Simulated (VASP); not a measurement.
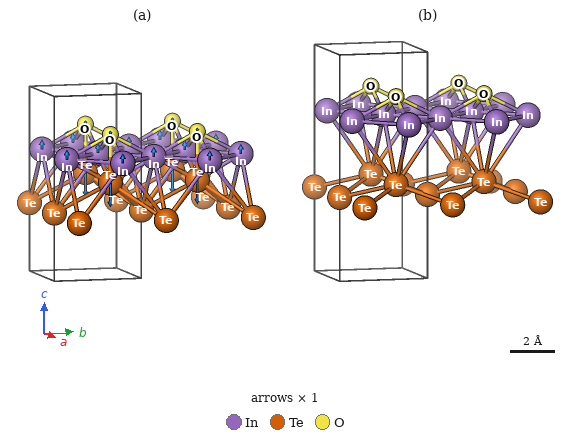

The structure of crystalline In2Te2O (a generated structure, set up in P4mm) before (left) and after (right) a relaxation, at one scale. The blue arrows give the displacements (the part carried along by the change of the cell is left out), at their true length.

Style: ball-and-stick. Shown: the cell of the calculation, repeated 2 × 2 × 1 with one cell outlined, slightly off an axis.

The run lets cell and atoms move.

These are results of Kohn-Sham DFT of a periodic cell, PBE, VASP PAW PBE potentials, recommended (VASP 6.6.1), not measurements.

The input:
```
SYSTEM = In2Te2O
PREC = Normal
ENCUT = 520
EDIFF = 1E-4
ISMEAR = 0
SIGMA = 0.15
LREAL = .FALSE.
LASPH = .TRUE.
NELM = 60
ALGO = Fast
ISIF = 3
LWAVE = .FALSE.
LCHARG = .FALSE.
GGA = PE
IBRION = 2
NSW = 24
EDIFFG = -0.08
```

Launched with:
```bash
cat potpaw_PBE.64/In_d/POTCAR potpaw_PBE.64/Te/POTCAR potpaw_PBE.64/O/POTCAR > POTCAR
mpirun -np 1 vasp_std > vasp.out
```

Summarise the run.

Answer. The relaxation stopped without meeting its thresholds, so the last structure isn't shown to be converged. After 23 geometry steps the energy has fallen by 8.368 eV per cell of the calculation. Largest force component: 13 eV/Å at the start, 0.28 eV/Å at the end. The pressure goes from 28.95 to −0.09 GPa. The atom that moves furthest relative to the cell is a Te atom (1.14 Å along −c). Largest moves by element: Te 1.14 Å, In 0.47 Å, O 0.19 Å. The volume changes by +25.0 %, with a = b 4.167 → 4.208 Å (+1.0 %), c 8.566 → 10.499 Å (+22.6 %). Among the contacts that change: O–Te 2.246 → 4.078 Å, In–Te 2.379 → 3.673 Å, In–Te 3.424 → 4.327 Å, Te–Te 3.338 → 3.073 Å. Bond angles that change, for instance: Te–Te–Te 123.9° → 151.0°, Te–Te–Te 77.2° → 86.4°. The space group stays P4mm (No. 99). At step 1 the optimiser overshot: the energy rose above the start, and later steps came back. The volume changes by over a tenth within one run on a fixed set of plane waves, so the end point should be relaxed again from the new cell.

Limits of the set-up: layers or molecules are held without a dispersion correction, so their spacing is unreliable.

The PBE cell relaxation behind this (5 atoms in its input) lasted 9.3 min of wall time on one MPI rank of AMD EPYC 7R13 (Zen 3). The host was shared with other jobs.
